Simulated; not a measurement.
**CH₈SSn: molecular dynamics (part 1 of 3)**

The run: molecular dynamics of CH₈SSn. Method and program: RKS CAM-B3LYP-D4/def2-SVP.

It belongs to a series of runs on one base structure; here: dynamics from the highest image of the converged band. Figures and captions count atoms from 1; the log counts them from 0 in places.

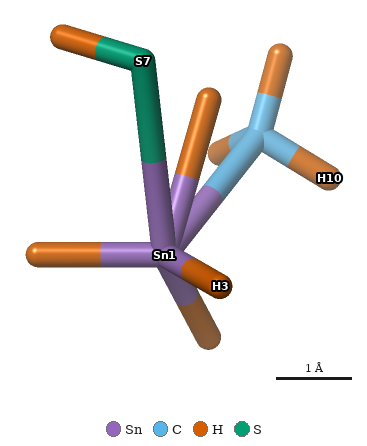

Figure 1. The structure as given in the input (stick view, seen at a tilt; atoms are numbered from 1 in the order of the input). Sticks mark near contacts.

Input:
```yaml
crystal:
  periodic: [false, false, false]
  atoms:
    - { symbol: Sn, position_ang: [-0.980359, -0.831925, -0.181809] }
    - { symbol: C, position_ang: [0.501449, 1.048385, -0.637587] }
    - { symbol: H, position_ang: [-0.462981, -2.306412, -0.850904] }
    - { symbol: H, position_ang: [-1.888289, -0.787061, 1.258346] }
    - { symbol: H, position_ang: [-1.959859, -0.047663, -1.37855] }
    - { symbol: H, position_ang: [0.902797, 0.132671, 0.307789] }
    - { symbol: S, position_ang: [1.328735, -1.04952, 1.497046] }
    - { symbol: H, position_ang: [1.475936, 1.487329, -0.363291] }
    - { symbol: H, position_ang: [-0.259196, 1.812842, -0.424162] }
    - { symbol: H, position_ang: [0.542248, 0.845258, -1.717011] }
    - { symbol: H, position_ang: [0.799419, -0.304006, 2.490229] }
basis:
  gaussian: { orbitals: def2-SVP }
hamiltonian:
  xc: cam_b3lyp
  dispersion: d4
md:
  timestep: 0.5
  n_steps: 200
  ensemble: nve
  temperature: 100.0
  initial_velocities: maxwell_boltzmann
  seed: 10946
```

Command:
```bash
dft run input.yaml --threads 4 --pin off --max-ram 5120MiB --backend cpu --events-out ev --progress --plain --runs-dir out
```

Output:
```
Engine: dft, aarch64-unknown-linux-gnu
Functional definition: CAM-B3LYP
  parameter alpha = 0.19
  parameter beta = 0.46
  parameter omega = 0.33/bohr
  parameter ac = 0.81
  exchange = (1 - alpha - beta)*b88_x + beta*b88_x_sr(omega) + alpha*exact_x + beta*exact_x_lr(omega)
  correlation = (1 - ac)*vwn5_c + ac*lyp_c
1145 factors; integrals over basis functions are off by at most 3.6e-4 eV
377 factors; integrals over basis functions are off by at most 8.5e-7 eV
mean field evaluation 1: about -17822.8842 eV, gradient 3.5e1 eV
mean field evaluation 2: about -17823.3425 eV, gradient 3.2e1 eV
mean field evaluation 4: about -17826.0019 eV, gradient 1.3e0 eV
mean field evaluation 8: about -17826.0226 eV, gradient 1.4e-2 eV
mean field evaluation 16: about -17826.0226 eV, gradient 3.7e-5 eV
mean field -17826.02262317 eV, -655.0942484894 hartree, gradient 3.7e-5 eV, S^2 0.000000; 0 other end points of the search recorded, 0 dependent functions left out
the calculation of the forces begins
reference -17826.02275238 eV, -655.0942532377 hartree; 26, 26 occupied and 72, 72 virtual orbitals, 1145 factors
md step     0: t =     0.00 fs  T =   100.0 K  F+E_penalty+E_count = -17826.22438772 eV  E_kin = 0.116334 eV  conserved = -17826.10805372 eV  (26 SCF iters)
these checks for a lower state are left out or cut short: starts, cluster_reference, orbital_swaps, neighbouring_geometries, increment
1145 factors; integrals over basis functions are off by at most 3.6e-4 eV
377 factors; integrals over basis functions are off by at most 8.5e-7 eV
mean field -17826.02019464 eV, -655.0941592427 hartree, gradient 2.6e-5 eV, S^2 0.000000; 0 other end points of the search recorded, 0 dependent functions left out
the calculation of the forces begins
reference -17826.02032385 eV, -655.0941639908 hartree; 26, 26 occupied and 72, 72 virtual orbitals, 1145 factors
md step     1: t =     0.50 fs  T =    98.0 K  F+E_penalty+E_count = -17826.22200352 eV  E_kin = 0.113977 eV  conserved = -17826.10802696 eV  (30 SCF iters)
[... from here on the SCF iterations and repeated set-up lines of each step are left out, up to the last step ...]
md step     2: t =     1.00 fs  T =    92.5 K  F+E_penalty+E_count = -17826.21558299 eV  E_kin = 0.107630 eV  conserved = -17826.10795253 eV  (30 SCF iters)
md step     3: t =     1.50 fs  T =    84.6 K  F+E_penalty+E_count = -17826.20630318 eV  E_kin = 0.098453 eV  conserved = -17826.10785022 eV  (30 SCF iters)
md step     4: t =     2.00 fs  T =    75.7 K  F+E_penalty+E_count = -17826.19578599 eV  E_kin = 0.088042 eV  conserved = -17826.10774369 eV  (31 SCF iters)
md step     5: t =     2.50 fs  T =    67.1 K  F+E_penalty+E_count = -17826.18572212 eV  E_kin = 0.078067 eV  conserved = -17826.10765539 eV  (31 SCF iters)
md step     6: t =     3.00 fs  T =    60.1 K  F+E_penalty+E_count = -17826.17751298 eV  E_kin = 0.069911 eV  conserved = -17826.10760204 eV  (26 SCF iters)
md step     7: t =     3.50 fs  T =    55.4 K  F+E_penalty+E_count = -17826.17200337 eV  E_kin = 0.064411 eV  conserved = -17826.10759196 eV  (26 SCF iters)
md step     8: t =     4.00 fs  T =    53.1 K  F+E_penalty+E_count = -17826.16935242 eV  E_kin = 0.061729 eV  conserved = -17826.10762322 eV  (26 SCF iters)
md step     9: t =     4.50 fs  T =    52.8 K  F+E_penalty+E_count = -17826.16906774 eV  E_kin = 0.061384 eV  conserved = -17826.10768382 eV  (26 SCF iters)
md step    10: t =     5.00 fs  T =    53.7 K  F+E_penalty+E_count = -17826.17019867 eV  E_kin = 0.062444 eV  conserved = -17826.10775437 eV  (26 SCF iters)
md step    11: t =     5.50 fs  T =    54.9 K  F+E_penalty+E_count = -17826.17164748 eV  E_kin = 0.063836 eV  conserved = -17826.10781191 eV  (27 SCF iters)
md step    12: t =     6.00 fs  T =    55.6 K  F+E_penalty+E_count = -17826.17252446 eV  E_kin = 0.064687 eV  conserved = -17826.10783775 eV  (27 SCF iters)
md step    13: t =     6.50 fs  T =    55.5 K  F+E_penalty+E_count = -17826.17243666 eV  E_kin = 0.064613 eV  conserved = -17826.10782409 eV  (31 SCF iters)
md step    14: t =     7.00 fs  T =    54.9 K  F+E_penalty+E_count = -17826.17160395 eV  E_kin = 0.063826 eV  conserved = -17826.10777822 eV  (31 SCF iters)
md step    15: t =     7.50 fs  T =    54.2 K  F+E_penalty+E_count = -17826.17073896 eV  E_kin = 0.063018 eV  conserved = -17826.10772138 eV  (31 SCF iters)
md step    16: t =     8.00 fs  T =    54.2 K  F+E_penalty+E_count = -17826.17071678 eV  E_kin = 0.063036 eV  conserved = -17826.10768041 eV  (31 SCF iters)
md step    17: t =     8.50 fs  T =    55.4 K  F+E_penalty+E_count = -17826.17216335 eV  E_kin = 0.064488 eV  conserved = -17826.10767531 eV  (31 SCF iters)
md step    18: t =     9.00 fs  T =    58.0 K  F+E_penalty+E_count = -17826.17514890 eV  E_kin = 0.067439 eV  conserved = -17826.10770976 eV  (26 SCF iters)
md step    19: t =     9.50 fs  T =    61.3 K  F+E_penalty+E_count = -17826.17913384 eV  E_kin = 0.071365 eV  conserved = -17826.10776904 eV  (30 SCF iters)
md step    20: t =    10.00 fs  T =    64.8 K  F+E_penalty+E_count = -17826.18319560 eV  E_kin = 0.075368 eV  conserved = -17826.10782723 eV  (30 SCF iters)
md step    21: t =    10.50 fs  T =    67.5 K  F+E_penalty+E_count = -17826.18642763 eV  E_kin = 0.078569 eV  conserved = -17826.10785910 eV  (31 SCF iters)
md step    22: t =    11.00 fs  T =    69.2 K  F+E_penalty+E_count = -17826.18833104 eV  E_kin = 0.080480 eV  conserved = -17826.10785064 eV  (31 SCF iters)
md step    23: t =    11.50 fs  T =    69.8 K  F+E_penalty+E_count = -17826.18904101 eV  E_kin = 0.081238 eV  conserved = -17826.10780263 eV  (31 SCF iters)
md step    24: t =    12.00 fs  T =    70.1 K  F+E_penalty+E_count = -17826.18932185 eV  E_kin = 0.081593 eV  conserved = -17826.10772896 eV  (31 SCF iters)
md step    25: t =    12.50 fs  T =    71.1 K  F+E_penalty+E_count = -17826.19035525 eV  E_kin = 0.082704 eV  conserved = -17826.10765123 eV  (30 SCF iters)
md step    26: t =    13.00 fs  T =    73.8 K  F+E_penalty+E_count = -17826.19340571 eV  E_kin = 0.085813 eV  conserved = -17826.10759222 eV  (31 SCF iters)
md step    27: t =    13.50 fs  T =    79.0 K  F+E_penalty+E_count = -17826.19946388 eV  E_kin = 0.091894 eV  conserved = -17826.10757030 eV  (31 SCF iters)
md step    28: t =    14.00 fs  T =    87.1 K  F+E_penalty+E_count = -17826.20895536 eV  E_kin = 0.101359 eV  conserved = -17826.10759588 eV  (31 SCF iters)
md step    29: t =    14.50 fs  T =    97.9 K  F+E_penalty+E_count = -17826.22157774 eV  E_kin = 0.113909 eV  conserved = -17826.10766910 eV  (32 SCF iters)
md step    30: t =    15.00 fs  T =   110.5 K  F+E_penalty+E_count = -17826.23630439 eV  E_kin = 0.128526 eV  conserved = -17826.10777820 eV  (31 SCF iters)
md step    31: t =    15.50 fs  T =   123.5 K  F+E_penalty+E_count = -17826.25157191 eV  E_kin = 0.143671 eV  conserved = -17826.10790071 eV  (31 SCF iters)
md step    32: t =    16.00 fs  T =   135.5 K  F+E_penalty+E_count = -17826.26563503 eV  E_kin = 0.157629 eV  conserved = -17826.10800643 eV  (31 SCF iters)
md step    33: t =    16.50 fs  T =   145.2 K  F+E_penalty+E_count = -17826.27703340 eV  E_kin = 0.168969 eV  conserved = -17826.10806426 eV  (31 SCF iters)
md step    34: t =    17.00 fs  T =   152.2 K  F+E_penalty+E_count = -17826.28506096 eV  E_kin = 0.177008 eV  conserved = -17826.10805265 eV  (32 SCF iters)
md step    35: t =    17.50 fs  T =   156.5 K  F+E_penalty+E_count = -17826.29008007 eV  E_kin = 0.182110 eV  conserved = -17826.10797011 eV  (27 SCF iters)
md step    36: t =    18.00 fs  T =   159.6 K  F+E_penalty+E_count = -17826.29352244 eV  E_kin = 0.185681 eV  conserved = -17826.10784134 eV  (31 SCF iters)
md step    37: t =    18.50 fs  T =   163.1 K  F+E_penalty+E_count = -17826.29749517 eV  E_kin = 0.189783 eV  conserved = -17826.10771201 eV  (32 SCF iters)
md step    38: t =    19.00 fs  T =   168.9 K  F+E_penalty+E_count = -17826.30407684 eV  E_kin = 0.196445 eV  conserved = -17826.10763166 eV  (31 SCF iters)
md step    39: t =    19.50 fs  T =   177.9 K  F+E_penalty+E_count = -17826.31456582 eV  E_kin = 0.206934 eV  conserved = -17826.10763153 eV  (32 SCF iters)
md step    40: t =    20.00 fs  T =   190.2 K  F+E_penalty+E_count = -17826.32901669 eV  E_kin = 0.221308 eV  conserved = -17826.10770827 eV  (33 SCF iters)
md step    41: t =    20.50 fs  T =   205.0 K  F+E_penalty+E_count = -17826.34629381 eV  E_kin = 0.238467 eV  conserved = -17826.10782637 eV  (32 SCF iters)
md step    42: t =    21.00 fs  T =   220.6 K  F+E_penalty+E_count = -17826.36461409 eV  E_kin = 0.256679 eV  conserved = -17826.10793513 eV  (32 SCF iters)
md step    43: t =    21.50 fs  T =   235.8 K  F+E_penalty+E_count = -17826.38232176 eV  E_kin = 0.274330 eV  conserved = -17826.10799149 eV  (31 SCF iters)
md step    44: t =    22.00 fs  T =   249.8 K  F+E_penalty+E_count = -17826.39855678 eV  E_kin = 0.290582 eV  conserved = -17826.10797527 eV  (31 SCF iters)
md step    45: t =    22.50 fs  T =   262.8 K  F+E_penalty+E_count = -17826.41357955 eV  E_kin = 0.305687 eV  conserved = -17826.10789221 eV  (32 SCF iters)
md step    46: t =    23.00 fs  T =   275.9 K  F+E_penalty+E_count = -17826.42869393 eV  E_kin = 0.320926 eV  conserved = -17826.10776752 eV  (32 SCF iters)
md step    47: t =    23.50 fs  T =   290.7 K  F+E_penalty+E_count = -17826.44586029 eV  E_kin = 0.338224 eV  conserved = -17826.10763587 eV  (32 SCF iters)
md step    48: t =    24.00 fs  T =   309.1 K  F+E_penalty+E_count = -17826.46715555 eV  E_kin = 0.359625 eV  conserved = -17826.10753100 eV  (32 SCF iters)
md step    49: t =    24.50 fs  T =   332.5 K  F+E_penalty+E_count = -17826.49423578 eV  E_kin = 0.386756 eV  conserved = -17826.10747940 eV  (33 SCF iters)
md step    50: t =    25.00 fs  T =   361.4 K  F+E_penalty+E_count = -17826.52791249 eV  E_kin = 0.420417 eV  conserved = -17826.10749582 eV  (33 SCF iters)
md step    51: t =    25.50 fs  T =   395.7 K  F+E_penalty+E_count = -17826.56791502 eV  E_kin = 0.460334 eV  conserved = -17826.10758134 eV  (33 SCF iters, 3 dispersion substeps)
md step    52: t =    26.00 fs  T =   434.2 K  F+E_penalty+E_count = -17826.61287716 eV  E_kin = 0.505155 eV  conserved = -17826.10772216 eV  (28 SCF iters, 3 dispersion substeps)
md step    53: t =    26.50 fs  T =   475.1 K  F+E_penalty+E_count = -17826.66056445 eV  E_kin = 0.552674 eV  conserved = -17826.10789022 eV  (33 SCF iters, 3 dispersion substeps)
md step    54: t =    27.00 fs  T =   516.0 K  F+E_penalty+E_count = -17826.70832886 eV  E_kin = 0.600283 eV  conserved = -17826.10804604 eV  (31 SCF iters, 3 dispersion substeps)
md step    55: t =    27.50 fs  T =   554.9 K  F+E_penalty+E_count = -17826.75373290 eV  E_kin = 0.645586 eV  conserved = -17826.10814708 eV  (31 SCF iters, 3 dispersion substeps)
md step    56: t =    28.00 fs  T =   590.6 K  F+E_penalty+E_count = -17826.79521244 eV  E_kin = 0.687052 eV  conserved = -17826.10816017 eV  (32 SCF iters, 3 dispersion substeps)
md step    57: t =    28.50 fs  T =   622.8 K  F+E_penalty+E_count = -17826.83257707 eV  E_kin = 0.724500 eV  conserved = -17826.10807684 eV  (32 SCF iters, 3 dispersion substeps)
md step    58: t =    29.00 fs  T =   652.6 K  F+E_penalty+E_count = -17826.86711771 eV  E_kin = 0.759193 eV  conserved = -17826.10792432 eV  (33 SCF iters, 3 dispersion substeps)
md step    59: t =    29.50 fs  T =   682.0 K  F+E_penalty+E_count = -17826.90117143 eV  E_kin = 0.793410 eV  conserved = -17826.10776148 eV  (33 SCF iters, 3 dispersion substeps)
md step    60: t =    30.00 fs  T =   713.1 K  F+E_penalty+E_count = -17826.93721293 eV  E_kin = 0.829555 eV  conserved = -17826.10765745 eV  (33 SCF iters, 3 dispersion substeps)
md step    61: t =    30.50 fs  T =   747.1 K  F+E_penalty+E_count = -17826.97680794 eV  E_kin = 0.869149 eV  conserved = -17826.10765905 eV  (33 SCF iters, 3 dispersion substeps)
md step    62: t =    31.00 fs  T =   784.1 K  F+E_penalty+E_count = -17827.01991013 eV  E_kin = 0.912143 eV  conserved = -17826.10776682 eV  (33 SCF iters, 3 dispersion substeps)
md step    63: t =    31.50 fs  T =   822.6 K  F+E_penalty+E_count = -17827.06485402 eV  E_kin = 0.956918 eV  conserved = -17826.10793600 eV  (32 SCF iters, 3 dispersion substeps)
md step    64: t =    32.00 fs  T =   860.4 K  F+E_penalty+E_count = -17827.10903711 eV  E_kin = 1.000938 eV  conserved = -17826.10809926 eV  (32 SCF iters, 3 dispersion substeps)
md step    65: t =    32.50 fs  T =   895.5 K  F+E_penalty+E_count = -17827.14994516 eV  E_kin = 1.041747 eV  conserved = -17826.10819808 eV  (32 SCF iters, 3 dispersion substeps)
md step    66: t =    33.00 fs  T =   926.5 K  F+E_penalty+E_count = -17827.18605654 eV  E_kin = 1.077853 eV  conserved = -17826.10820341 eV  (32 SCF iters, 3 dispersion substeps)
md step    67: t =    33.50 fs  T =   953.5 K  F+E_penalty+E_count = -17827.21730651 eV  E_kin = 1.109187 eV  conserved = -17826.10811914 eV  (32 SCF iters, 3 dispersion substeps)
md step    68: t =    34.00 fs  T =   977.4 K  F+E_penalty+E_count = -17827.24504109 eV  E_kin = 1.137067 eV  conserved = -17826.10797380 eV  (32 SCF iters, 3 dispersion substeps)
md step    69: t =    34.50 fs  T =  1000.4 K  F+E_penalty+E_count = -17827.27157950 eV  E_kin = 1.163772 eV  conserved = -17826.10780775 eV  (32 SCF iters, 3 dispersion substeps)
md step    70: t =    35.00 fs  T =  1024.6 K  F+E_penalty+E_count = -17827.29957911 eV  E_kin = 1.191917 eV  conserved = -17826.10766183 eV  (28 SCF iters, 3 dispersion substeps)
md step    71: t =    35.50 fs  T =  1052.0 K  F+E_penalty+E_count = -17827.33138227 eV  E_kin = 1.223813 eV  conserved = -17826.10756957 eV  (33 SCF iters, 3 dispersion substeps)
md step    72: t =    36.00 fs  T =  1083.9 K  F+E_penalty+E_count = -17827.36847624 eV  E_kin = 1.260924 eV  conserved = -17826.10755221 eV  (32 SCF iters, 3 dispersion substeps)
md step    73: t =    36.50 fs  T =  1120.5 K  F+E_penalty+E_count = -17827.41115383 eV  E_kin = 1.303539 eV  conserved = -17826.10761502 eV  (31 SCF iters, 3 dispersion substeps)
md step    74: t =    37.00 fs  T =  1161.0 K  F+E_penalty+E_count = -17827.45843434 eV  E_kin = 1.350690 eV  conserved = -17826.10774480 eV  (32 SCF iters, 3 dispersion substeps)
md step    75: t =    37.50 fs  T =  1203.7 K  F+E_penalty+E_count = -17827.50828017 eV  E_kin = 1.400370 eV  conserved = -17826.10791043 eV  (32 SCF iters, 3 dispersion substeps)
md step    76: t =    38.00 fs  T =  1246.4 K  F+E_penalty+E_count = -17827.55810136 eV  E_kin = 1.450035 eV  conserved = -17826.10806628 eV  (31 SCF iters, 3 dispersion substeps)
md step    77: t =    38.50 fs  T =  1287.1 K  F+E_penalty+E_count = -17827.60547413 eV  E_kin = 1.497310 eV  conserved = -17826.10816380 eV  (31 SCF iters, 3 dispersion substeps)
md step    78: t =    39.00 fs  T =  1324.4 K  F+E_penalty+E_count = -17827.64889387 eV  E_kin = 1.540725 eV  conserved = -17826.10816848 eV  (31 SCF iters, 3 dispersion substeps)
md step    79: t =    39.50 fs  T =  1358.3 K  F+E_penalty+E_count = -17827.68829567 eV  E_kin = 1.580218 eV  conserved = -17826.10807800 eV  (31 SCF iters, 3 dispersion substeps)
md step    80: t =    40.00 fs  T =  1390.1 K  F+E_penalty+E_count = -17827.72506988 eV  E_kin = 1.617139 eV  conserved = -17826.10793082 eV  (32 SCF iters, 3 dispersion substeps)
md step    81: t =    40.50 fs  T =  1421.5 K  F+E_penalty+E_count = -17827.76145650 eV  E_kin = 1.653661 eV  conserved = -17826.10779554 eV  (31 SCF iters, 3 dispersion substeps)
md step    82: t =    41.00 fs  T =  1454.2 K  F+E_penalty+E_count = -17827.79950054 eV  E_kin = 1.691762 eV  conserved = -17826.10773893 eV  (31 SCF iters, 3 dispersion substeps)
md step    83: t =    41.50 fs  T =  1489.0 K  F+E_penalty+E_count = -17827.84004094 eV  E_kin = 1.732249 eV  conserved = -17826.10779193 eV  (31 SCF iters, 3 dispersion substeps)
md step    84: t =    42.00 fs  T =  1525.2 K  F+E_penalty+E_count = -17827.88224531 eV  E_kin = 1.774312 eV  conserved = -17826.10793355 eV  (31 SCF iters, 3 dispersion substeps)
md step    85: t =    42.50 fs  T =  1560.9 K  F+E_penalty+E_count = -17827.92392702 eV  E_kin = 1.815823 eV  conserved = -17826.10810374 eV  (31 SCF iters, 3 dispersion substeps)
md step    86: t =    43.00 fs  T =  1593.9 K  F+E_penalty+E_count = -17827.96245843 eV  E_kin = 1.854224 eV  conserved = -17826.10823413 eV  (31 SCF iters, 3 dispersion substeps)
md step    87: t =    43.50 fs  T =  1622.5 K  F+E_penalty+E_count = -17827.99582293 eV  E_kin = 1.887546 eV  conserved = -17826.10827680 eV  (31 SCF iters, 3 dispersion substeps)
md step    88: t =    44.00 fs  T =  1646.3 K  F+E_penalty+E_count = -17828.02336743 eV  E_kin = 1.915150 eV  conserved = -17826.10821775 eV  (27 SCF iters, 3 dispersion substeps)
md step    89: t =    44.50 fs  T =  1665.9 K  F+E_penalty+E_count = -17828.04603545 eV  E_kin = 1.937961 eV  conserved = -17826.10807473 eV  (32 SCF iters, 3 dispersion substeps)
md step    90: t =    45.00 fs  T =  1683.3 K  F+E_penalty+E_count = -17828.06610011 eV  E_kin = 1.958214 eV  conserved = -17826.10788659 eV  (31 SCF iters, 3 dispersion substeps)
```

The CAM-B3LYP-D4/def2-SVP dynamics run behind this (11 atoms in its input) took 9.1 min (wall time) on 4 threads of Arm Neoverse N1, with a peak memory of 0.26 GiB. The host was shared, so the time is rough. The program was a development build.
